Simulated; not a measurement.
## Nudged elastic band, with input and output: B$_{2}$Si$_{2}$PNH$_{10}$

B$_{2}$Si$_{2}$PNH$_{10}$, SMILES NB([SiH3])B[SiH2]P, computed with RKS B3LYP-D4/6-31G*.

It belongs to a series of runs on one base structure; here: band between the two ends. Figures and captions count atoms from 1; the log counts them from 0 in places.

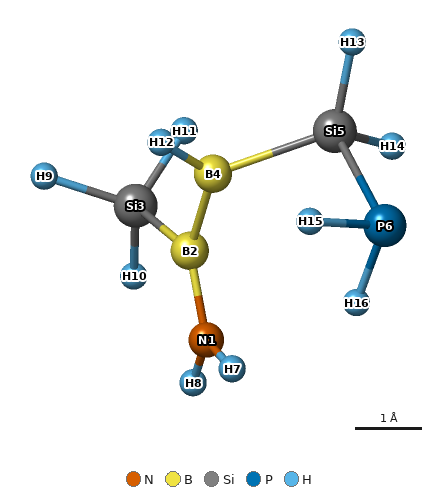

Figure 1. The input geometry (ball-and-stick view, seen at a tilt; atoms are numbered from 1 in the order of the input).

### Input file
```yaml
crystal:
  periodic: [false, false, false]
  atoms:
    - { symbol: "N", position_ang: [-1.703518, -0.925336, -0.169364] }
    - { symbol: B, position_ang: [-0.306309, -0.912929, -0.203135] }
    - { symbol: Si, position_ang: [0.658359, -2.52394, 0.614026] }
    - { symbol: B, position_ang: [0.707542, 0.272359, -0.73923] }
    - { symbol: Si, position_ang: [1.017396, 1.862051, 0.417501] }
    - { symbol: P, position_ang: [-0.67318, 3.207319, -0.385679] }
    - { symbol: H, position_ang: [-2.273837, -0.183807, -0.557087] }
    - { symbol: H, position_ang: [-2.254139, -1.675167, 0.22869] }
    - { symbol: H, position_ang: [1.331167, -3.348869, -0.433085] }
    - { symbol: H, position_ang: [-0.314413, -3.412603, 1.325409] }
    - { symbol: H, position_ang: [1.708523, -2.134366, 1.600574] }
    - { symbol: H, position_ang: [1.257653, 0.254106, -1.80349] }
    - { symbol: H, position_ang: [2.274502, 2.645902, 0.268586] }
    - { symbol: H, position_ang: [0.732311, 1.712199, 1.871585] }
    - { symbol: H, position_ang: [-0.47832, 2.904876, -1.766678] }
    - { symbol: H, position_ang: [-1.706635, 2.235606, -0.224221] }
basis:
  gaussian: { orbitals: "6-31G*" }
hamiltonian:
  xc: b3lyp
  dispersion: d4
neb:
  order_check: false
  images: 5
  f_tol: 0.05
  max_iterations: 60
  initial_path: idpp
  final_atoms:
    - { symbol: "N", position_ang: [-1.60304759, -1.15243104, 1.47340044] }
    - { symbol: B, position_ang: [-0.34630719, -0.88185551, 0.93150169] }
    - { symbol: Si, position_ang: [0.32289854, -2.1401111, -0.54957164] }
    - { symbol: B, position_ang: [0.74776049, 0.31307531, 1.20079283] }
    - { symbol: Si, position_ang: [0.54256235, 2.0485588, 0.18851782] }
    - { symbol: P, position_ang: [-0.43355882, 1.66821652, -1.84487515] }
    - { symbol: H, position_ang: [-2.02021328, -0.60189597, 2.21362081] }
    - { symbol: H, position_ang: [-2.20587972, -1.9022102, 1.15947244] }
    - { symbol: H, position_ang: [1.06448466, -1.44432121, -1.63910849] }
    - { symbol: H, position_ang: [-0.82628391, -2.86515834, -1.17353994] }
    - { symbol: H, position_ang: [1.24826424, -3.1657911, 0.01584834] }
    - { symbol: H, position_ang: [1.72863275, 0.1461268, 1.87117417] }
    - { symbol: H, position_ang: [1.76512929, 2.89917634, 0.07314068] }
    - { symbol: H, position_ang: [-0.4689298, 2.85264226, 0.94761115] }
    - { symbol: H, position_ang: [-0.2909033, 2.99832249, -2.33745028] }
    - { symbol: H, position_ang: [0.75249327, 1.20505696, -2.48613287] }
```

Run on 2 threads of Arm Neoverse V2, 24 GiB of memory available, shared host.

Run as:
```bash
dft run input.yaml --threads 2 --pin off --max-ram 3072MiB --backend cpu --events-out ev --progress --plain --runs-dir out
```

### What the program printed
```
Engine: dft, aarch64-unknown-linux-gnu
Functional definition: B3LYP
  parameter a0 = 0.2
  parameter ax = 0.72
  parameter ac = 0.81
  exchange = (1 - a0 - ax)*slater_x + ax*b88_x + a0*exact_x
  correlation = (1 - ac)*vwn_rpa_c + ac*lyp_c
1352 factors; integrals over basis functions are off by at most 6.8e-4 eV
mean field evaluation 1: about -28044.3723 eV, gradient 4.9e1 eV
mean field evaluation 2: about -28038.4114 eV, gradient 7.0e1 eV
mean field evaluation 4: about -28049.8052 eV, gradient 3.2e0 eV
mean field evaluation 8: about -28049.8581 eV, gradient 5.6e-2 eV
mean field evaluation 16: about -28049.8581 eV, gradient 1.3e-5 eV
mean field -28049.85811323 eV, -1030.8132727846 hartree, gradient 1.3e-5 eV, S^2 0.000000; 0 other end points of the search recorded, 0 dependent functions left out
the calculation of the forces begins
reference -28049.85844322 eV, -1030.8132849115 hartree; 35, 35 occupied and 87, 87 virtual orbitals, 1352 factors
1352 factors; integrals over basis functions are off by at most 7.6e-4 eV
mean field -28049.77621309 eV, -1030.8102630099 hartree, gradient 5.8e-5 eV, S^2 0.000000; 0 other end points of the search recorded, 0 dependent functions left out
[... from here on the field's lines of each further geometry are left out, up to the last ...]
NEB iter   1: max|band force component| = 3.077e0 eV/Å  barrier→ = 1.3212 eV  barrier← = 1.2611 eV  Δτ_max = 0.2000 Å  (190 SCF iters)
NEB iter   2: max|band force component| = 1.378e0 eV/Å  barrier→ = 0.6061 eV  barrier← = 0.5459 eV  Δτ_max = 0.2000 Å  (147 SCF iters)
NEB iter   3: max|band force component| = 5.412e-1 eV/Å  barrier→ = 0.4677 eV  barrier← = 0.4076 eV  Δτ_max = 0.1716 Å  (145 SCF iters)
NEB iter   4: max|band force component| = 2.459e-1 eV/Å  barrier→ = 0.4160 eV  barrier← = 0.3559 eV  CI = image 3  Δτ_max = 0.1469 Å  (145 SCF iters)
NEB iter   5: max|band force component| = 2.967e-1 eV/Å  barrier→ = 0.3976 eV  barrier← = 0.3375 eV  CI = image 3  Δτ_max = 0.0734 Å  (145 SCF iters)
NEB iter   6: max|band force component| = 2.609e-1 eV/Å  barrier→ = 0.3844 eV  barrier← = 0.3243 eV  CI = image 3  Δτ_max = 0.0734 Å  (146 SCF iters)
NEB iter   7: max|band force component| = 1.875e-1 eV/Å  barrier→ = 0.3749 eV  barrier← = 0.3148 eV  CI = image 3  Δτ_max = 0.0734 Å  (146 SCF iters)
NEB iter   8: max|band force component| = 1.343e-1 eV/Å  barrier→ = 0.3657 eV  barrier← = 0.3056 eV  CI = image 3  Δτ_max = 0.0735 Å  (146 SCF iters)
NEB iter   9: max|band force component| = 1.120e-1 eV/Å  barrier→ = 0.3581 eV  barrier← = 0.2980 eV  CI = image 3  Δτ_max = 0.0733 Å  (145 SCF iters)
NEB iter  10: max|band force component| = 1.045e-1 eV/Å  barrier→ = 0.3517 eV  barrier← = 0.2916 eV  CI = image 3  Δτ_max = 0.0734 Å  (141 SCF iters)
NEB iter  11: max|band force component| = 1.012e-1 eV/Å  barrier→ = 0.3468 eV  barrier← = 0.2867 eV  CI = image 3  Δτ_max = 0.0735 Å  (142 SCF iters)
NEB iter  12: max|band force component| = 1.001e-1 eV/Å  barrier→ = 0.3427 eV  barrier← = 0.2826 eV  CI = image 3  Δτ_max = 0.0734 Å  (141 SCF iters)
NEB iter  13: max|band force component| = 7.680e-2 eV/Å  barrier→ = 0.3394 eV  barrier← = 0.2793 eV  CI = image 3  Δτ_max = 0.0736 Å  (140 SCF iters)
NEB iter  14: max|band force component| = 9.155e-2 eV/Å  barrier→ = 0.3368 eV  barrier← = 0.2767 eV  CI = image 3  Δτ_max = 0.0368 Å  (140 SCF iters)
NEB iter  15: max|band force component| = 6.908e-2 eV/Å  barrier→ = 0.3355 eV  barrier← = 0.2754 eV  CI = image 3  Δτ_max = 0.0369 Å  (148 SCF iters)
NEB iter  16: max|band force component| = 5.934e-2 eV/Å  barrier→ = 0.3341 eV  barrier← = 0.2740 eV  CI = image 3  Δτ_max = 0.0368 Å  (136 SCF iters)
NEB iter  17: max|band force component| = 8.255e-2 eV/Å  barrier→ = 0.3325 eV  barrier← = 0.2724 eV  CI = image 3  Δτ_max = 0.0184 Å  (137 SCF iters)
NEB iter  18: max|band force component| = 8.065e-2 eV/Å  barrier→ = 0.3317 eV  barrier← = 0.2716 eV  CI = image 3  Δτ_max = 0.0092 Å  (119 SCF iters)
NEB iter  19: max|band force component| = 6.969e-2 eV/Å  barrier→ = 0.3313 eV  barrier← = 0.2712 eV  CI = image 3  Δτ_max = 0.0092 Å  (119 SCF iters)
NEB iter  20: max|band force component| = 4.962e-2 eV/Å  barrier→ = 0.3310 eV  barrier← = 0.2708 eV  CI = image 3  Δτ_max = 0.0092 Å  (119 SCF iters)
the calculation of the forces begins
reference -28049.76951556 eV, -1030.8100168802 hartree; 35, 35 occupied and 87, 87 virtual orbitals, 1352 factors
1352 factors; integrals over basis functions are off by at most 7.1e-4 eV
mean field evaluation 832: about -28036.4973 eV, gradient 7.4e1 eV
mean field -28049.52184499 eV, -1030.8009151544 hartree, gradient 8.8e-6 eV, S^2 0.000000; 1 other end points of the search recorded, 0 dependent functions left out
the calculation of the forces begins
reference -28049.52218042 eV, -1030.8009274816 hartree; 35, 35 occupied and 87, 87 virtual orbitals, 1352 factors
NEB iter  21: max|band force component| = 4.919e-2 eV/Å  barrier→ = 0.3306 eV  barrier← = 0.2705 eV  CI = image 3  Δτ_max = 0.0000 Å  (160 SCF iters)
```

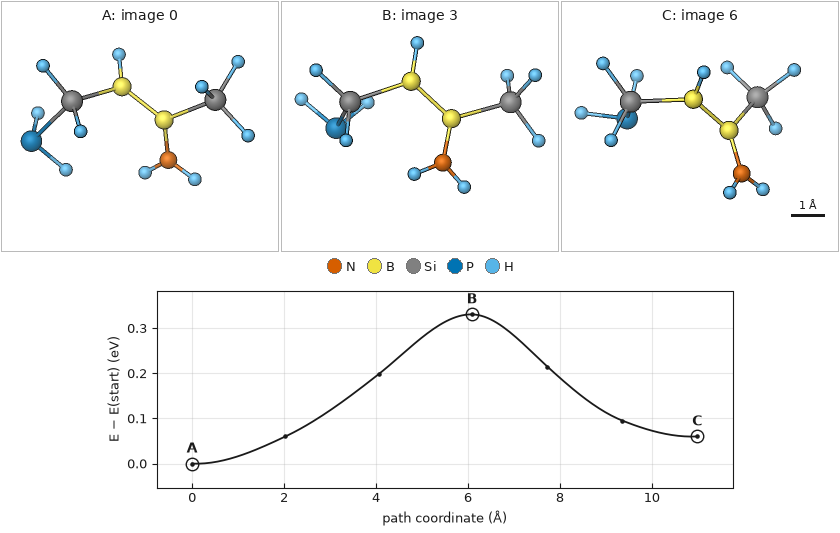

Figure 2. Images of the last band (counted from 0; ball-and-stick, seen at a tilt) above the energy along the path; the line is a cubic interpolation that uses the forces. The highest image is number 3, 0.331 eV above the start and 0.270 eV above the end (the climbing image); the end lies 0.060 eV above the start. The path is 10.99 Å long. The band converged in 21 iterations.

```
Total energy: -28050.21956194 eV, -1030.8265557795 hartree
Atom 0 at    -1.131141    -0.353886     1.318737 Å, force    -0.032191     0.022055     0.027173 eV/Å
Atom 1 at    -0.007481    -0.823943     0.632932 Å, force     0.005470    -0.002113    -0.001817 eV/Å
Atom 2 at     0.197908    -2.826297     0.401647 Å, force    -0.002662     0.002027    -0.004394 eV/Å
Atom 3 at     1.119505     0.319175     0.011683 Å, force    -0.015975     0.003498     0.006396 eV/Å
Atom 4 at     0.607570     2.251396    -0.084249 Å, force    -0.010761    -0.008704    -0.001109 eV/Å
Atom 5 at    -1.073629     2.084007    -1.663287 Å, force     0.009108     0.009888    -0.005509 eV/Å
Atom 6 at    -1.310790     0.629187     1.499313 Å, force     0.024681    -0.000825    -0.008033 eV/Å
Atom 7 at    -1.858290    -0.950383     1.697766 Å, force     0.017185    -0.017880    -0.005881 eV/Å
Atom 8 at     0.372535    -3.208806    -1.031059 Å, force    -0.004817     0.002730    -0.002143 eV/Å
Atom 9 at    -0.968041    -3.606222     0.926592 Å, force     0.001857    -0.000905     0.000196 eV/Å
Atom 10 at     1.410363    -3.321955     1.120961 Å, force     0.001405     0.000380    -0.005596 eV/Å
Atom 11 at     2.140957    -0.020238    -0.514520 Å, force     0.004827     0.002464     0.000833 eV/Å
Atom 12 at     1.617156     3.261438    -0.504722 Å, force    -0.001818     0.001050     0.000946 eV/Å
Atom 13 at    -0.062380     2.785511     1.139814 Å, force    -0.002973     0.000587     0.000253 eV/Å
Atom 14 at    -0.453831     2.894446    -2.656651 Å, force     0.007943    -0.006535    -0.004245 eV/Å
Atom 15 at    -0.623309     0.863970    -2.250555 Å, force    -0.001280    -0.007718     0.002929 eV/Å
Dipole moment:    -0.159819     0.223639     0.232219 e Å
this run last wrote the band of iteration 21 to [file]; this run last wrote the band within `neb.f_tol` of iteration 20 to [file]
```

### The last band as extended XYZ (Å, eV, eV/Å)
```
16
Properties=species:S:1:pos:R:3:forces:R:3 image=0 energy=-28050.54982
N    -1.7035   -0.9253   -0.1694    0.0162   0.0076  -0.0038
B    -0.3063   -0.9129   -0.2031    0.0119  -0.0111   0.0051
Si    0.6584   -2.5239    0.6140    0.0137  -0.0055  -0.0032
B     0.7075    0.2724   -0.7392   -0.0030   0.0101   0.0074
Si    1.0174    1.8621    0.4175   -0.0062   0.0106   0.0040
P    -0.6732    3.2073   -0.3857   -0.0027  -0.0161   0.0003
H    -2.2738   -0.1838   -0.5571   -0.0090   0.0015   0.0004
H    -2.2541   -1.6752    0.2287   -0.0087  -0.0078   0.0060
H     1.3312   -3.3489   -0.4331   -0.0091   0.0122   0.0183
H    -0.3144   -3.4126    1.3254    0.0056   0.0070  -0.0070
H     1.7085   -2.1344    1.6006   -0.0184  -0.0072  -0.0154
H     1.2577    0.2541   -1.8035    0.0002  -0.0053  -0.0073
H     2.2745    2.6459    0.2686    0.0128  -0.0017   0.0019
H     0.7323    1.7122    1.8716    0.0022   0.0002  -0.0067
H    -0.4783    2.9049   -1.7667    0.0008  -0.0001   0.0067
H    -1.7066    2.2356   -0.2242   -0.0064   0.0058  -0.0067
16
Properties=species:S:1:pos:R:3:forces:R:3 image=1 energy=-28050.48963
N    -1.6352   -0.7876    0.4194    0.0246   0.0042  -0.0217
B    -0.2773   -0.8778    0.0953   -0.0050  -0.0104  -0.0002
Si    0.6353   -2.6580    0.5021    0.0015   0.0032   0.0039
B     0.6875    0.3108   -0.5509   -0.0026   0.0024  -0.0141
Si    0.9000    2.0270    0.4078    0.0125  -0.0105   0.0048
P    -0.8160    2.9457   -0.8475   -0.0061   0.0096  -0.0002
H    -2.2024    0.0292    0.2266   -0.0277  -0.0110  -0.0098
H    -2.1601   -1.5316    0.8613   -0.0113  -0.0026  -0.0069
H     0.9807   -3.3606   -0.7691    0.0059  -0.0033   0.0114
H    -0.2771   -3.5623    1.2713    0.0063   0.0049   0.0116
H     1.8996   -2.5331    1.2827    0.0047   0.0129   0.0073
H     1.2111    0.2340   -1.6250   -0.0129  -0.0007  -0.0059
H     2.0669    2.9262    0.1948    0.0084  -0.0091   0.0007
H     0.4846    2.1158    1.8331    0.0104  -0.0100   0.0015
H    -0.0731    2.9902   -2.0615    0.0002   0.0009   0.0052
H    -1.4473    1.7096   -1.1962   -0.0089   0.0197   0.0127
16
Properties=species:S:1:pos:R:3:forces:R:3 image=2 energy=-28050.35155
N    -1.3894   -0.5247    0.9123   -0.0225  -0.0014  -0.0102
B    -0.1328   -0.8249    0.3729    0.0001   0.0031  -0.0121
Si    0.4446   -2.7717    0.4473    0.0069   0.0027   0.0090
B     0.8562    0.3494   -0.3435   -0.0131  -0.0002  -0.0141
Si    0.7755    2.2265    0.2543    0.0089  -0.0020   0.0077
P    -0.9620    2.4219   -1.2837    0.0057   0.0100   0.0109
H    -1.8047    0.4008    0.9085   -0.0156  -0.0052  -0.0268
H    -1.9926   -1.2114    1.3488   -0.0034  -0.0065  -0.0114
H     0.6185   -3.3060   -0.9367    0.0046  -0.0076   0.0107
H    -0.5805   -3.6317    1.1211    0.0131   0.0022   0.0182
H     1.7386   -2.9956    1.1560    0.0113   0.0144   0.0069
H     1.5193    0.1441   -1.3179   -0.0246   0.0040  -0.0385
H     1.7874    3.2521   -0.1131    0.0097  -0.0029   0.0080
H     0.2071    2.5656    1.5857    0.0136  -0.0058   0.0129
H    -0.1409    2.8330   -2.3705    0.0201  -0.0112   0.0045
H    -0.9672    1.0500   -1.6973   -0.0147   0.0065   0.0244
16
Properties=species:S:1:pos:R:3:forces:R:3 image=3 energy=-28050.21923
N    -1.1311   -0.3539    1.3187   -0.0322   0.0221   0.0272
B    -0.0075   -0.8239    0.6329    0.0055  -0.0021  -0.0018
Si    0.1979   -2.8263    0.4016   -0.0027   0.0020  -0.0044
B     1.1195    0.3192    0.0117   -0.0160   0.0035   0.0064
Si    0.6076    2.2514   -0.0842   -0.0108  -0.0087  -0.0011
P    -1.0736    2.0840   -1.6633    0.0091   0.0099  -0.0055
H    -1.3108    0.6292    1.4993    0.0247  -0.0008  -0.0080
H    -1.8583   -0.9504    1.6978    0.0172  -0.0179  -0.0059
H     0.3725   -3.2088   -1.0311   -0.0048   0.0027  -0.0021
H    -0.9680   -3.6062    0.9266    0.0019  -0.0009   0.0002
H     1.4104   -3.3220    1.1210    0.0014   0.0004  -0.0056
H     2.1410   -0.0202   -0.5145    0.0048   0.0025   0.0008
H     1.6172    3.2614   -0.5047   -0.0018   0.0010   0.0009
H    -0.0624    2.7855    1.1398   -0.0030   0.0006   0.0003
H    -0.4538    2.8944   -2.6567    0.0079  -0.0065  -0.0042
H    -0.6233    0.8640   -2.2506   -0.0013  -0.0077   0.0029
16
Properties=species:S:1:pos:R:3:forces:R:3 image=4 energy=-28050.33479
N    -1.1371   -0.3275    1.5185    0.0180  -0.0539  -0.0028
B    -0.0157   -0.7515    0.7973   -0.0105   0.0190   0.0191
Si    0.1219   -2.7387    0.3855    0.0035   0.0056  -0.0104
B     1.1911    0.3275    0.3383    0.0252   0.0200   0.0160
Si    0.6987    2.1000   -0.4828    0.0160  -0.0141  -0.0136
P    -1.1633    1.8881   -1.7923   -0.0087  -0.0132  -0.0079
H    -1.2971    0.6344    1.7946    0.0055   0.0115   0.0288
H    -1.8816   -0.9461    1.8170   -0.0055   0.0107   0.0161
H     0.3644   -3.0484   -1.0532   -0.0064   0.0162  -0.0154
H    -1.1120   -3.4780    0.8006   -0.0083   0.0055  -0.0198
H     1.2631   -3.3294    1.1470   -0.0067  -0.0031  -0.0127
H     2.3500    0.0977    0.5381    0.0083   0.0070   0.0714
H     1.7779    2.8914   -1.1400    0.0122  -0.0260  -0.0358
H     0.2690    2.9134    0.7047   -0.0211  -0.0022  -0.0163
H    -0.8202    2.9044   -2.7296   -0.0217   0.0085   0.0016
H    -0.6319    0.8402   -2.5994    0.0003   0.0084  -0.0183
16
Properties=species:S:1:pos:R:3:forces:R:3 image=5 energy=-28050.45446
N    -1.1355   -0.3055    1.8839    0.0240  -0.0318  -0.0168
B    -0.0337   -0.5827    1.0711   -0.0215   0.0298   0.0303
Si    0.0863   -2.4814    0.3178    0.0036   0.0027  -0.0110
B     1.1722    0.4423    0.5955    0.0240  -0.0006   0.0123
Si    0.7987    1.8984   -0.7479    0.0020   0.0083   0.0034
P    -1.1795    1.5800   -1.8391   -0.0031  -0.0215  -0.0055
H    -1.2992    0.5961    2.3138   -0.0054   0.0033   0.0234
H    -1.8705   -0.9718    2.0842   -0.0049   0.0011   0.0109
H     0.3269   -2.5395   -1.1525   -0.0011   0.0169  -0.0075
H    -1.1803   -3.2277    0.5962   -0.0060   0.0046  -0.0109
H     1.1980   -3.2345    0.9690   -0.0028   0.0025  -0.0110
H     2.2974    0.3496    1.0013   -0.0171   0.0027   0.0140
H     1.9180    2.2597   -1.6665    0.0057  -0.0101  -0.0100
H     0.5653    3.0962    0.1263    0.0040  -0.0045  -0.0182
H    -0.9739    2.5771   -2.8364   -0.0026  -0.0039  -0.0026
H    -0.7130    0.5210   -2.6721    0.0010   0.0005  -0.0007
16
Properties=species:S:1:pos:R:3:forces:R:3 image=6 energy=-28050.48970
N    -1.1859   -0.2476    2.1450    0.0018  -0.0011  -0.0037
B    -0.0967   -0.3465    1.2789   -0.0095  -0.0019   0.0017
Si    0.2487   -2.1807    0.4181    0.0028  -0.0047  -0.0029
B     0.9947    0.7530    0.7336    0.0123   0.0024   0.0110
Si    0.5108    1.8671   -0.8799   -0.0088   0.0192  -0.0119
P    -0.8970    0.7002   -2.2542    0.0307  -0.0112  -0.0023
H    -1.4367    0.6058    2.6286    0.0043  -0.0029  -0.0049
H    -1.8229   -1.0086    2.3434    0.0018   0.0033  -0.0013
H     0.6981   -2.1032   -1.0008   -0.0028   0.0001   0.0086
H    -0.9919   -3.0144    0.4567    0.0064   0.0044  -0.0001
H     1.3091   -2.9172    1.1672   -0.0049   0.0037  -0.0041
H     2.1083    0.8249    1.1742   -0.0127   0.0006  -0.0073
H     1.6484    2.4781   -1.6310   -0.0135  -0.0073   0.0106
H    -0.3210    3.0019   -0.3641    0.0145  -0.0134  -0.0013
H    -0.9108    1.6564   -3.3114    0.0011  -0.0001   0.0014
H     0.1219   -0.0919   -2.8600   -0.0237   0.0090   0.0065
```

### Summary

| quantity | value |
| --- | --- |
| outcome | converged |
| highest image above the start | 0.331 eV |
| highest image above the end | 0.271 eV |
| wall time | 7.3 min (CPU time 14 min) |
| peak memory | 0.34 GiB |

### Notes

Whether the highest image is a saddle point, and of what order, was not checked.
